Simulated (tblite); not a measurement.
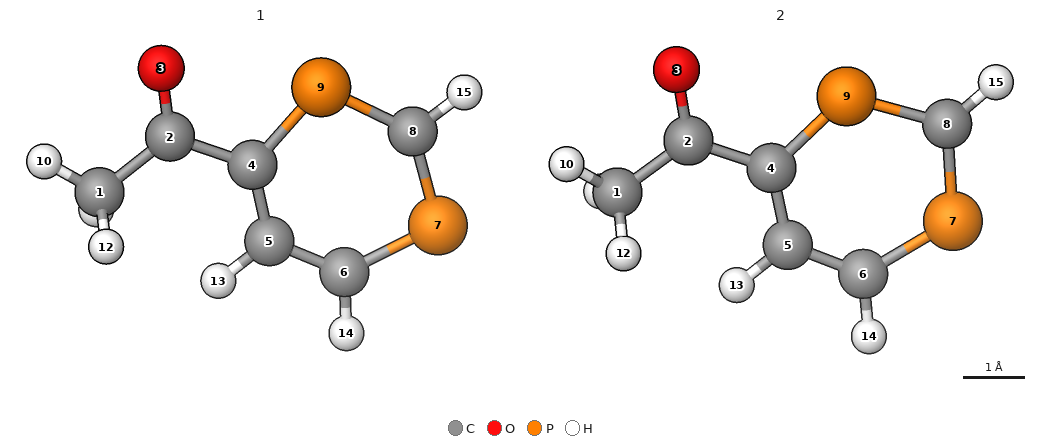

Two geometries of C6H6OP2, drawn at one scale. One is the start of a relaxation, the other its converged end. A ball-and-stick model, seen at a tilt.

The calculation used GFN2-xTB geometry optimisation, gas phase (tblite 0.8.0). 

**Which of the two is the end point?**

Structure 1 is the relaxed one. After 64 geometry steps the energy has fallen by 112.6 kJ/mol. The atom that moves furthest after the best rigid fit is an H atom (0.39 Å). Largest moves by element: H 0.39 Å, C 0.27 Å, P 0.20 Å, O 0.10 Å. Some distances before and after: P–P 2.847 → 3.168 Å, C–H 1.142 → 1.087 Å, C–O 1.267 → 1.216 Å, C–C 1.471 → 1.505 Å. Bond angles that change, for instance: P–C–P 110.7° → 132.6°, C–P–C 118.1° → 102.0°, C–P–C 117.5° → 102.6°.
